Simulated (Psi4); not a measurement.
# PBE0/cc-pVQZ (density fitting, sweep point 3) run of SiO2 (silicon dioxide molecule)

Aim: the vertical electron affinity of SiO2 (silicon dioxide molecule) at PBE0/cc-pVQZ (density fitting, sweep point 3), from 2 runs. 

The results are computed with Psi4 1.11.

## (1) The system as given

The species is SiO2 (3 atoms), meant as a singlet with charge 0. SMILES: `O=[Si]=O`. The shape is that of a GFN2-xTB optimisation.

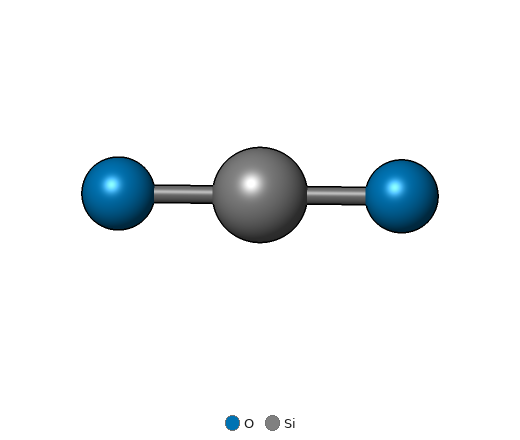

Viewed from a chosen angle; oxygen blue, silicon grey.

## (2) The energy at PBE0/cc-pVQZ (density fitting, sweep point 3)

o2si.in

```
memory 1600 MB

molecule {
  0 1
  O      0.691230     1.217290     0.513740
  Si    -0.000730     0.000440    -0.000160
  O     -0.690510    -1.217740    -0.513580
  symmetry c1
}

set globals {
  basis cc-pVQZ
  puream true
  scf_type df
  dft_radial_points 99
  dft_spherical_points 590
}

result = energy('pbe0')
```

Command:

```bash
psi4 o2si.in o2si.out -n 1
```

o2si.out:

```text
Psi4 1.11 release

   => Loading Basis Set <=

    Name: CC-PVQZ
    Role: ORBITAL
    Keyword: BASIS

         ---------------------------------------------------------
                                   SCF
                              RKS Reference
                        1 Threads,   1525 MiB Core
         ---------------------------------------------------------

  ==> Geometry <==

    Molecular point group: c1
    Full point group: Cs

    Geometry (in Angstrom), charge = 0, multiplicity = 1:

       Center              X                  Y                   Z               Mass
    ------------   -----------------  -----------------  -----------------  -----------------
         O            0.823367239058     1.243229545135    -0.000000000000    15.994914619570
         SI          -0.000590813831     0.000362335342    -0.000000000000    27.976926534650
         O           -0.822333838409    -1.243863310897     0.000000000000    15.994914619570

  Running in c1 symmetry.

  Rotational constants: A = 669972.18966  B =      0.23700  C =      0.23700 [cm^-1]
  Rotational constants: A = 20085260953.07831  B =   7105.09607  C =   7105.09356 [MHz]
  Nuclear repulsion =   90.849657212139761

  Charge       = 0
  Multiplicity = 1
  Electrons    = 30
  Nalpha       = 15
  Nbeta        = 15

  ==> Algorithm <==

  SCF Algorithm Type is DF.
  DIIS enabled.
  MOM disabled.
  Fractional occupation disabled.
  Guess Type is SAD.
  Energy threshold   = 1.00e-06
  Density threshold  = 1.00e-06
  Integral threshold = 1.00e-12

  ==> Primary Basis <==

  Basis Set: CC-PVQZ
    Blend: CC-PVQZ
    Number of shells: 47
    Number of basis functions: 169
    Number of Cartesian functions: 214
    Spherical Harmonics?: true
    Max angular momentum: 4

  ==> DFT Potential <==

   => LibXC <=

    Version 7.1.2

   => Composite Functional: PBE0 <=

    PBE0 Hyb-GGA Exchange-Correlation Functional

    Deriv               =              1
    GGA                 =           TRUE
    Meta                =          FALSE

    Exchange Hybrid     =           TRUE
    MP2 Hybrid          =          FALSE

   => Exchange Functionals <=

    0.7500   Perdew, Burke & Ernzerhof

   => Exact (HF) Exchange <=

    0.2500               HF

   => Correlation Functionals <=

    1.0000   Perdew, Burke & Ernzerhof

   => LibXC Density Thresholds  <==

    XC_HYB_GGA_XC_PBEH:  1.00E-15

   => Molecular Quadrature <=

    Radial Scheme          =       TREUTLER
    Pruning Scheme         =           NONE
    Nuclear Scheme         =       TREUTLER

    Blocking Scheme        =         OCTREE
    BS radius alpha        =              1
    Pruning alpha          =              1
    Radial Points          =             99
    Spherical Points       =            590
    Total Points           =         169450
    Total Blocks           =           1327
    Max Points             =            256
    Max Functions          =            167
    Weights Tolerance      =       1.00E-15

   => Loading Basis Set <=

    Name: (CC-PVQZ AUX)
    Role: JKFIT
    Keyword: DF_BASIS_SCF

  ==> Integral Setup <==

  DFHelper Memory: AOs need 0.082 GiB; user supplied 0.492 GiB.
  SCF_SUBTYPE=INCORE selected. In-core MEM_DF algorithm will be used.
  Using in-core AOs.

  ==> MemDFJK: Density-Fitted J/K Matrices <==

    J tasked:                   Yes
    K tasked:                   Yes
    wK tasked:                   No
    Memory [MiB]:               503
    Algorithm:                 Core
    Schwarz Cutoff:           1E-12
    Mask sparsity (%):       4.1245
    Fitting Condition:        1E-10

   => Auxiliary Basis Set <=

  Basis Set: (CC-PVQZ AUX)
    Blend: CC-PVQZ-JKFIT
    Number of shells: 96
    Number of basis functions: 360
    Number of Cartesian functions: 475
    Spherical Harmonics?: true
    Max angular momentum: 5

  Cached 100.0% of DFT collocation blocks in 0.626 [GiB].

  Minimum eigenvalue in the overlap matrix is 1.0358691657E-04.
  Reciprocal condition number of the overlap matrix is 2.0043205618E-05.
    Using symmetric orthogonalization.

  ==> Pre-Iterations <==

  SCF Guess: Superposition of Atomic Densities via on-the-fly atomic UHF (no occupation information).

   -------------------------
    Irrep   Nso     Nmo
   -------------------------
     A        169     169
   -------------------------
    Total     169     169
   -------------------------

  ==> Iterations <==

                           Total Energy        Delta E     RMS |[F,P]|

   @DF-RKS iter SAD:  -439.07871626329489   -4.39079e+02   0.00000e+00
   @DF-RKS iter   1:  -439.32035017620780   -2.41634e-01   6.37731e-03 ADIIS/DIIS
   @DF-RKS iter   2:  -437.80400367739952    1.51635e+00   1.24782e-02 ADIIS/DIIS
   @DF-RKS iter   3:  -439.74303446963211   -1.93903e+00   6.71356e-04 ADIIS/DIIS
   @DF-RKS iter   4:  -439.74891347648804   -5.87901e-03   2.17442e-04 ADIIS/DIIS
   @DF-RKS iter   5:  -439.74938124090892   -4.67764e-04   5.86061e-05 DIIS
   @DF-RKS iter   6:  -439.74941644522175   -3.52043e-05   1.04913e-05 DIIS
   @DF-RKS iter   7:  -439.74941633583404    1.09388e-07   1.07027e-05 DIIS
   @DF-RKS iter   8:  -439.74941758145002   -1.24562e-06   1.04771e-06 DIIS
   @DF-RKS iter   9:  -439.74941759219394   -1.07439e-08   1.82571e-07 DIIS
  Energy and wave function converged.

  ==> Post-Iterations <==

   Electrons on quadrature grid:
      Ntotal   =   29.9999999428 ; deviation = -5.719e-08

    Orbital Energies [Eh]
    ---------------------

    Doubly Occupied:

       1A    -66.344620     2A    -19.230916     3A    -19.230909
       4A     -5.414791     5A     -3.751913     6A     -3.751913
       7A     -3.743396     8A     -1.029249     9A     -1.002917
      10A     -0.486625    11A     -0.415247    12A     -0.407637
      13A     -0.407637    14A     -0.367801    15A     -0.367801

    Virtual:

      16A     -0.124470    17A     -0.021329    18A     -0.021329
      19A      0.094523    20A      0.127961    21A      0.127961
      22A      0.146487    23A      0.146487    24A      0.151579
      25A      0.270980    26A      0.316135    27A      0.316137
      28A      0.415152    29A      0.453115    30A      0.499425
      31A      0.499426    32A      0.526944    33A      0.526946
      34A      0.568113    35A      0.579396    36A      0.579396
      37A      0.621302    38A      0.621302    39A      0.627055
      40A      0.627055    41A      0.759410    42A      0.759410
      43A      0.773770    44A      0.773770    45A      0.803349
      46A      0.845434    47A      1.012899    48A      1.012904
      49A      1.032955    50A      1.115671    51A      1.121394
      52A      1.121394    53A      1.351685    54A      1.386384
      55A      1.386384    56A      1.445781    57A      1.585196
      58A      1.585197    59A      1.598099    60A      1.633635
      61A      1.633636    62A      1.878496    63A      1.878510
      64A      1.918380    65A      1.918380    66A      1.920288
      67A      1.920289    68A      1.923028    69A      1.923028
      70A      1.957009    71A      1.957009    72A      1.978135
      73A      1.978135    74A      2.110669    75A      2.154442
      76A      2.177430    77A      2.177432    78A      2.290284
      79A      2.290284    80A      2.359300    81A      2.405227
      82A      2.405246    83A      2.706597    84A      2.885800
      85A      2.885801    86A      3.093801    87A      3.093822
      88A      3.134297    89A      3.134297    90A      3.305829
      91A      3.305829    92A      3.360038    93A      3.483174
      94A      3.483174    95A      3.561410    96A      3.761808
      97A      3.778190    98A      3.778190    99A      3.873369
     100A      4.011262   101A      4.011262   102A      4.089160
     103A      4.089162   104A      4.216104   105A      4.216104
     106A      4.271696   107A      4.271697   108A      4.319791
     109A      4.319792   110A      4.438402   111A      4.464896
     112A      4.747950   113A      4.895001   114A      4.915937
     115A      4.915962   116A      5.573946   117A      5.573952
     118A      8.840982   119A      8.840982   120A      8.859804
     121A      8.859809   122A      8.864042   123A      8.864047
     124A      8.902921   125A      8.911750   126A      8.911750
     127A      8.941785   128A      8.941785   129A      8.981489
     130A      8.981492   131A      9.041139   132A      9.041139
     133A      9.059823   134A      9.059824   135A      9.165788
     136A     10.151569   137A     10.151573   138A     10.167594
     139A     10.167621   140A     10.468885   141A     10.497746
     142A     10.943004   143A     10.943004   144A     10.994793
     145A     10.994793   146A     11.103952   147A     11.103952
     148A     11.142268   149A     11.329725   150A     11.436407
     151A     11.436407   152A     11.834900   153A     11.834902
     154A     11.905345   155A     11.905366   156A     11.918155
     157A     11.951812   158A     11.990188   159A     11.990198
     160A     12.089297   161A     12.089307   162A     12.334686
     163A     12.334686   164A     12.450600   165A     12.450606
     166A     13.036218   167A     14.006025   168A     40.602834
     169A     41.053994

    Final Occupation by Irrep:
              A
    DOCC [    15 ]
    NA   [    15 ]
    NB   [    15 ]

  @DF-RKS Final Energy:  -439.74941759219394

   => Energetics <=

    Nuclear Repulsion Energy =             90.8496572121397605
    One-Electron Energy =                -788.9400304599760148
    Two-Electron Energy =                 286.9846007070647147
    DFT Exchange-Correlation Energy =     -28.6436450514223502
    Empirical Dispersion Energy =           0.0000000000000000
    VV10 Nonlocal Energy =                  0.0000000000000000
    Total Energy =                       -439.7494175921939359

Computation Completed

Properties will be evaluated at   0.000000,   0.000000,   0.000000 [a0]

Properties computed using the SCF density matrix

 Multipole Moments:

 ------------------------------------------------------------------------------------
     Multipole            Electronic (a.u.)      Nuclear  (a.u.)        Total (a.u.)
 ------------------------------------------------------------------------------------

 L = 1.  Multiply by 2.5417464519 to convert [e a0] to [Debye]
 Dipole X            :         -0.0023720           -0.0000079           -0.0023800
 Dipole Y            :          0.0014471            0.0000049            0.0014520
 Dipole Z            :         -0.0000000           -0.0000000           -0.0000000
 Magnitude           :                                                    0.0027879

 ------------------------------------------------------------------------------------

	total time  =         11 seconds =       0.18 minutes

    Psi4 run time: 0:00:11.02
```

It took 13 s on 1 thread of AMD EPYC 7B13 (Zen 3), shared host; peak memory 1 GiB.

(Part 1 of 2 ends here.)
